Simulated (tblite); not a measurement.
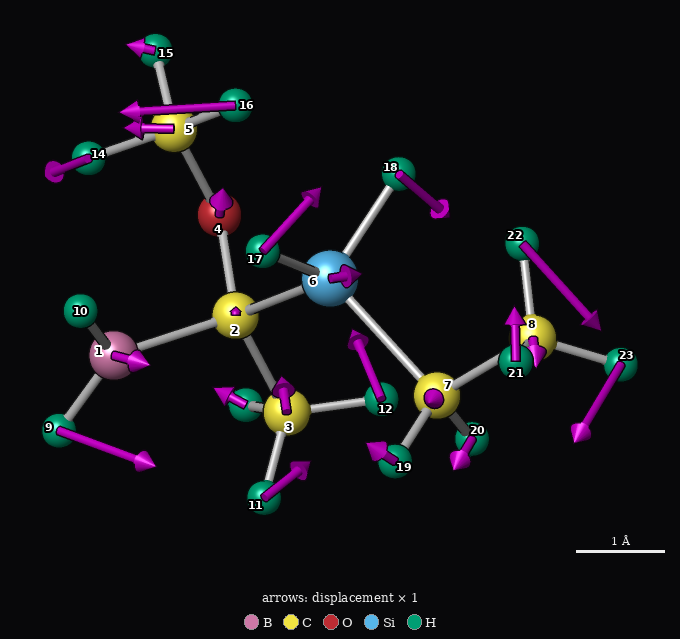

This is a relaxation of C5H15BOSi. The starting structure is drawn; purple arrows show the displacements, at their true length. The two geometries are superimposed by the best rigid fit.

A ball-and-stick model, seen at a tilt.

Level of theory: GFN2-xTB geometry optimisation, gas phase in tblite. 

### Which element moves most?

Hydrogen: up to 1.54 Å, against 0.61 Å for carbon.

### What happened in the run?

Over 272 geometry steps the energy falls by 1.318 eV. The atom that moves furthest after the best rigid fit is an H atom (1.54 Å). By element the largest moves are H 1.54 Å, C 0.61 Å, B 0.57 Å, O 0.46 Å, Si 0.44 Å. Some distances before and after: C–Si 2.849 → 3.494 Å, C–Si 1.853 → 1.958 Å, B–C 1.590 → 1.525 Å, C–O 1.394 → 1.441 Å. Bond angles that change, for instance: B–C–O 109.2° → 123.5°, O–C–Si 108.2° → 94.8°, B–C–C 110.1° → 118.6°. Among other motions, groups turn about B–C by about 55°, C–O by about 55°, C–C by about 45°.

The GFN2-xTB geometry optimisation behind this (23 atoms in its input) took 7.8 s of wall time on one thread of Intel Xeon at 2.5 GHz, with a peak memory of 0.18 GiB. The host was shared, so the time is rough.
